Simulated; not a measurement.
**C4H12AlP: density, localisation and related maps**

```xyz
18

Al   -0.5053   -0.5992    1.7259
C     1.4459   -0.5630   -0.5722
P    -0.5521    1.4558   -0.5102
C    -1.7304    0.6115    0.4736
C     0.5491    0.3332   -1.4490
C     0.6691   -1.5137    0.3504
H    -1.5014   -1.5484    2.5758
H     0.3543    0.5337    2.5357
H     2.1177   -1.1013   -1.2819
H     2.1155    0.0939    0.0276
H    -0.9950    2.4154   -1.4901
H     0.2760    2.2570    0.3263
H    -2.3727   -0.0200   -0.1732
H    -2.3417    1.3247    1.0615
H    -0.1309   -0.2808   -2.0809
H     1.1370    0.9778   -2.1366
H     0.0652   -2.2178   -0.2695
H     1.3997   -2.1589    0.8870
```

Geometry: PBE-D4/def2-SVP.

Computed with RKS PBE0-D4/def2-TZVP.

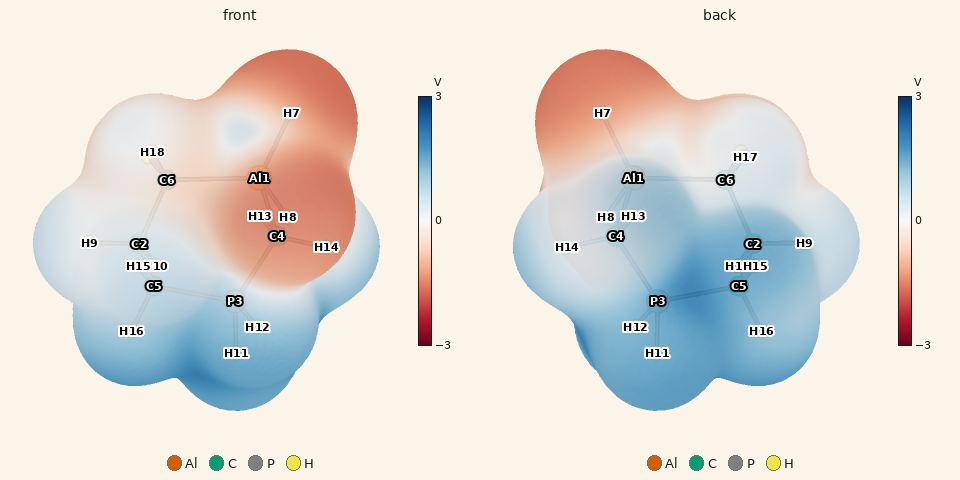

Figure 1. The electrostatic potential painted on the density surface at 0.002 e/bohr³, seen from the front and from behind; red is negative and blue positive.

Describe the electrostatic potential map.

Answer. The most negative region (about −1.6 V) lies over H7 and H8, the most positive (about +2.0 V) over P3.

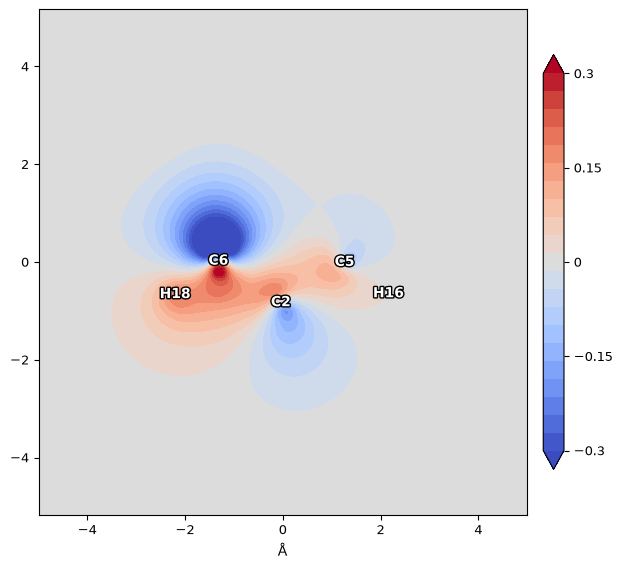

Figure 2. The HOMO on the plane of atoms C2, C5 and H16 (values in Å⁻³ᐟ²; the overall sign is arbitrary).

Where does this orbital lie, and at what energy?

Answer. It lies mainly on C6 (about 40 %), Al1 (about 20 %), H8 (about 10 %) and C2 (about 5 %). Its energy is −6.45 eV.

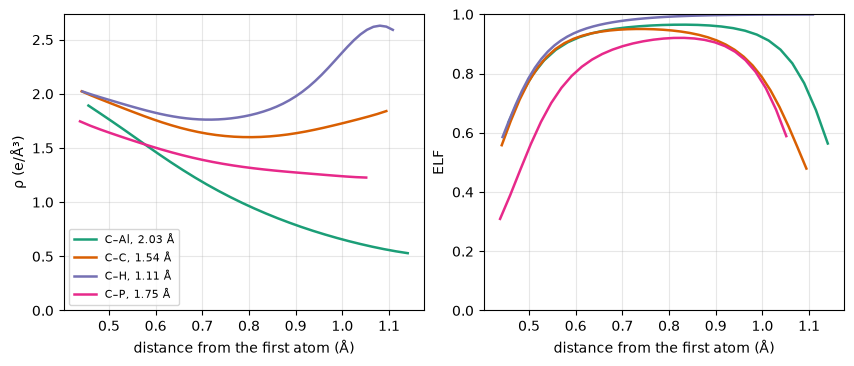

Figure 3. Electron density and ELF along straight lines between neighbouring atoms. The curves leave out the atomic cores.

What can be read from the curves?

Answer. C–Al (2.03 Å): the density is about 0.64 e/Å³ at the midpoint; the ELF peaks at about 0.95 between the atoms (a polar covalent bond).
C–C (1.54 Å): the density is about 1.6 e/Å³ at the midpoint; the ELF peaks at about 0.95 between the atoms: a shared electron pair.
C–H (1.11 Å): ρ is about 1.9 e/Å³ halfway; the ELF climbs to about 1 towards the hydrogen, as it does in any bond to H: an ordinary covalent bond to hydrogen.
C–P (1.75 Å): ρ at the midpoint is about 1.3 e/Å³; the ELF peaks at about 0.90 between the atoms, as expected for localised, covalent bonding.

Cost: the PBE0-D4/def2-TZVP single point behind this (18 atoms in its input) took 4.7 s of wall time on 4 threads of Arm Neoverse V2. Launch command: `dft run in.yaml --threads 4 --pin off --events-out ev --progress --plain --max-ram 4787MiB`. The host was shared, and the program was a development build.
